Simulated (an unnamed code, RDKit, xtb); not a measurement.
# Isomers of C4H11OP, a sample narrowed down, part 2 of 2

Which of a sample of isomers of C4H11OP is the most stable in the gas at 298.15 K, and what are its properties? The sample is small against all isomers, and the most stable one of this formula need not be in it.

xtb, the unnamed code and PySCF; isolated molecules. The steps go on from the part before.

## 10. c103a at MP2/def2-TZVPP

Input file input.yaml:

```yaml
basis:
  gaussian: {orbitals: def2-TZVPP}
crystal:
  periodic: [false, false, false]
  atoms:
    - {symbol: C, position_ang: [0.238523, -0.358032, 2.438380]}
    - {symbol: C, position_ang: [0.227752, 0.648196, 1.285356]}
    - {symbol: C, position_ang: [-0.151720, 1.180844, -1.553268]}
    - {symbol: C, position_ang: [1.619340, -0.963879, -0.727634]}
    - {symbol: O, position_ang: [-1.163457, -1.166231, -0.353855]}
    - {symbol: P, position_ang: [-0.002877, -0.191128, -0.343777]}
    - {symbol: H, position_ang: [1.140699, -1.002960, 2.412418]}
    - {symbol: H, position_ang: [0.222772, 0.153347, 3.421407]}
    - {symbol: H, position_ang: [-0.648063, -1.019148, 2.369077]}
    - {symbol: H, position_ang: [-0.634381, 1.342589, 1.383111]}
    - {symbol: H, position_ang: [1.146672, 1.272792, 1.257166]}
    - {symbol: H, position_ang: [-0.203566, 0.752199, -2.573251]}
    - {symbol: H, position_ang: [0.699593, 1.887787, -1.491481]}
    - {symbol: H, position_ang: [-1.097963, 1.721405, -1.355447]}
    - {symbol: H, position_ang: [1.547365, -1.449002, -1.720775]}
    - {symbol: H, position_ang: [1.826510, -1.750330, 0.024005]}
    - {symbol: H, position_ang: [2.447607, -0.227640, -0.732222]}
correlation: {method: mp2, frozen_orbitals: {P: 5, H: 0, C: 1, O: 1}}
```

On the command line:

```sh
$ dft run input.yaml --threads 4 --pin off --max-ram 7830MiB --events-out events.jsonl --progress --plain --runs-dir runs
```

The log of the run:

```text
Warning: RAYON_NUM_THREADS=4 ignored (pool sized by the plan → 4); use --threads N
Functional definition: HF
  name "HF"
  exchange = exact_x
  correlation = 0
2035 factors; integrals over basis functions are off by at most 1.1e-3 eV
mean field evaluation 1: about -15602.5784 eV, gradient 5.2e1 eV
mean field evaluation 2: about -15602.9655 eV, gradient 5.3e1 eV
mean field evaluation 4: about -15609.1770 eV, gradient 7.3e0 eV
mean field evaluation 8: about -15609.3330 eV, gradient 6.1e-1 eV
mean field -15609.33386746 eV, -573.6324392427 hartree, gradient 3.3e-6 eV, S^2 0.000000; 0 other end points of the search recorded, 0 dependent functions left out
10 core orbitals not correlated: weight in the atoms' cores, before any rotation towards them, 1.000 or more for the frozen orbitals, at most 0.000 for the correlated occupied ones
reference -15609.33386746 eV, -573.6324392427 hartree; 19, 19 occupied and 322, 322 virtual orbitals, 2035 factors
second order -30.19177598 eV of doubles, -0.00000000 eV of singles
Total energy: -15639.52564344 eV, -574.7419665453 hartree
```

Run time: 8.4 s. Hardware: 4 threads of Arm Neoverse V1, shared host; peak memory 1.2 GiB.

## 11. c944b at CCSD(T)/def2-SVP

Input file input.yaml:

```yaml
crystal:
  periodic: [false, false, false]
  atoms:
    - {symbol: C, position_ang: [-1.201888, 0.754579, -1.064499]}
    - {symbol: C, position_ang: [0.110164, 1.021414, -0.322721]}
    - {symbol: C, position_ang: [0.349364, 0.091656, 0.872247]}
    - {symbol: C, position_ang: [1.558676, -0.592690, -2.346283]}
    - {symbol: O, position_ang: [2.903167, 1.280533, -0.714238]}
    - {symbol: P, position_ang: [1.599452, 0.995200, -1.428812]}
    - {symbol: H, position_ang: [-1.320592, 1.407045, -1.954625]}
    - {symbol: H, position_ang: [-2.070704, 0.940826, -0.399955]}
    - {symbol: H, position_ang: [-1.269767, -0.300234, -1.402590]}
    - {symbol: H, position_ang: [0.116403, 2.072648, 0.044933]}
    - {symbol: H, position_ang: [0.326463, -0.975425, 0.565881]}
    - {symbol: H, position_ang: [-0.435421, 0.231690, 1.643513]}
    - {symbol: H, position_ang: [1.336717, 0.296297, 1.331088]}
    - {symbol: H, position_ang: [1.213736, 1.938850, -2.457564]}
    - {symbol: H, position_ang: [1.664678, -1.430165, -1.629213]}
    - {symbol: H, position_ang: [2.427206, -0.611344, -3.032718]}
    - {symbol: H, position_ang: [0.624400, -0.713793, -2.929028]}
basis:
  gaussian: {orbitals: def2-SVP}
correlation: {method: ccsd_t, frozen_orbitals: {P: 5, H: 0, C: 1, O: 1}}
```

On the command line:

```sh
$ dft run input.yaml --threads 4 --pin off --max-ram 7830MiB --events-out events.jsonl --progress --plain --runs-dir runs
```

The log of the run (excerpt; [...] marks lines left out):

```text
Warning: RAYON_NUM_THREADS=4 ignored (pool sized by the plan → 4); use --threads N
Functional definition: HF
  name "HF"
[...]
1451 factors; integrals over basis functions are off by at most 1.4e-3 eV
[...]
mean field -15597.78991403 eV, -573.2082067787 hartree, gradient 2.2e-6 eV, S^2 0.000000; 0 other end points of the search recorded, 0 dependent functions left out
10 core orbitals not correlated: weight in the atoms' cores, before any rotation towards them, 1.000 or more for the frozen orbitals, at most 0.000 for the correlated occupied ones
reference -15597.78991403 eV, -573.2082067787 hartree; 19, 19 occupied and 114, 114 virtual orbitals, 1451 factors
second order -24.36559905 eV of doubles, -0.00000000 eV of singles
cycle   1  -25.40919454 eV  change    -1.0e0 eV  update   1.2e-1
[...]
cycle   9  -26.25839266 eV  change   -2.5e-6 eV  update   2.9e-5
perturbative correction -0.80634674 eV, -0.0296326960 hartree
Total energy: -15624.85465342 eV, -574.2028176063 hartree
```

It took 26 s on 4 threads of Arm Neoverse V1, shared host; peak memory 1.2 GiB.

## 12. The ranking

Energies in kcal/mol from c103a; G adds the thermal terms to the CCSD(T)/def2-SVP + MP2/def2-TZVPP - MP2/def2-SVP energy. The columns left of the relaxed level are at the tight-binding geometries.

```
label           SMILES     spin  GFN2-xTB  HF/STO-3G  r2SCAN-D4/def2-SVP  PBE-D3(BJ)/def2-SVP  HF/def2-SVP  MP2/def2-SVP  CCSD(T)/def2-SVP + MP2/def2-TZVPP - MP2/def2-SVP     G  share at equilibrium     T1
c103a      CCP(C)(C)=O  singlet       0.0        0.0                 0.0                  0.0          0.0           0.0                                               0.0   0.0               100.0 %  0.012
c944b  CC(C)[P@H](C)=O  singlet      -0.6       12.2                10.3                  8.9          9.9           8.1                                              10.0  10.3               < 0.1 %  0.012
c881c    CCC[P@H](C)=O  singlet       0.5       10.5                10.8                  9.6          8.4           8.9                                              10.3  10.4               < 0.1 %  0.012
```

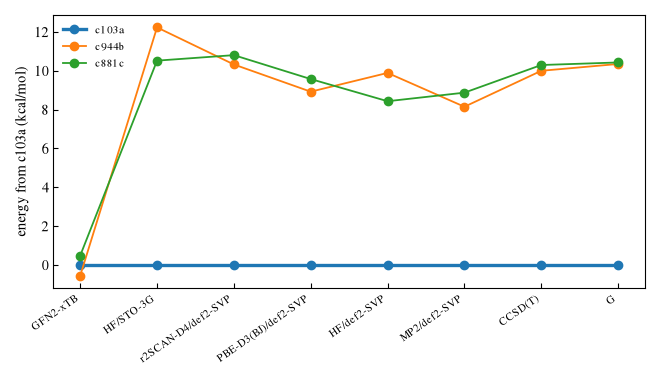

The finalists at each level, measured from c103a.

Lowest found: c103a, `CCP(C)(C)=O`, a singlet. Bond lengths: C1–C2 1.530 Å, C2–P6 1.847 Å, C3–P6 1.835 Å, C4–P6 1.837 Å, O5–P6 1.516 Å, C1–H7 1.109 Å, C1–H8 1.108 Å, C1–H9 1.108 Å, C2–H10 1.111 Å, C2–H11 1.111 Å, C3–H12 1.108 Å, C3–H13 1.108 Å, C3–H14 1.108 Å, C4–H15 1.108 Å, C4–H16 1.107 Å, C4–H17 1.108 Å. Some angles: C1–C2–P6 111.5°, C2–P6–C3 104.6°, C2–P6–C4 105.4°, C2–P6–O5 113.2°, C3–P6–C4 104.4°, C3–P6–O5 114.5°, C4–P6–O5 113.8°, C1–C2–H10 110.5°, C1–C2–H11 112.5°, P6–C2–H10 105.3°.

```xyz
17

C     0.2385   -0.3580    2.4384
C     0.2278    0.6482    1.2854
C    -0.1517    1.1808   -1.5533
C     1.6193   -0.9639   -0.7276
O    -1.1635   -1.1662   -0.3539
P    -0.0029   -0.1911   -0.3438
H     1.1407   -1.0030    2.4124
H     0.2228    0.1533    3.4214
H    -0.6481   -1.0191    2.3691
H    -0.6344    1.3426    1.3831
H     1.1467    1.2728    1.2572
H    -0.2036    0.7522   -2.5733
H     0.6996    1.8878   -1.4915
H    -1.0980    1.7214   -1.3554
H     1.5474   -1.4490   -1.7208
H     1.8265   -1.7503    0.0240
H     2.4476   -0.2276   -0.7322
```

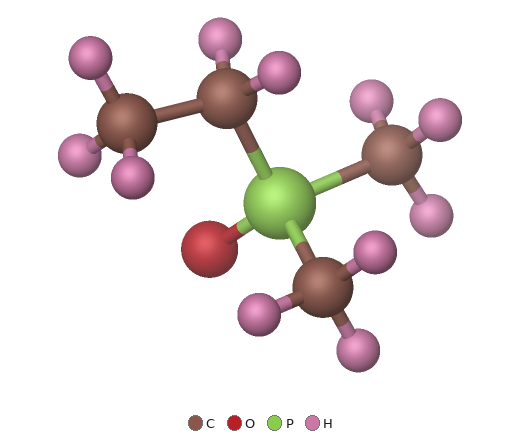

The lowest structure found, seen from a chosen angle (carbon brown, oxygen red, phosphorus green, hydrogen pink).

## 13. Outcome

This closing draws on all 2 parts.

| quantity | value |
| --- | --- |
| lowest structure found | CCP(C)(C)=O, singlet |
| next finalist | CC(C)[P@H](C)=O, singlet, 10.3 kcal/mol higher in G |
| share at equilibrium, among the finalists | 100.0 % |
| funnel | 24 starts, 24 minima at GFN2-xTB, 8 screening runs, 3 relaxed, 3 ranked |

In words: The lowest structure found is `CCP(C)(C)=O`. Among the finalists first place is clear (10.3 kcal/mol); structures outside the list aren't covered. HF/STO-3G, r2SCAN-D4/def2-SVP, PBE-D3(BJ)/def2-SVP, HF/def2-SVP and MP2/def2-SVP already put its bonding pattern lowest among the structures in one piece; GFN2-xTB favours the singlet CC(C)[P@H](C)=O (c944a, not a finalist). 2 minima inside the window were never screened. Lowest found is not proven lowest: the search is finite, and each finalist counts with one conformer. Only 7 drawn patterns were tried, so whole families of isomers are missing, and the result ranks this sample alone. The lowest isomer need not be the one that is made and kept in a bottle, which depends on barriers.
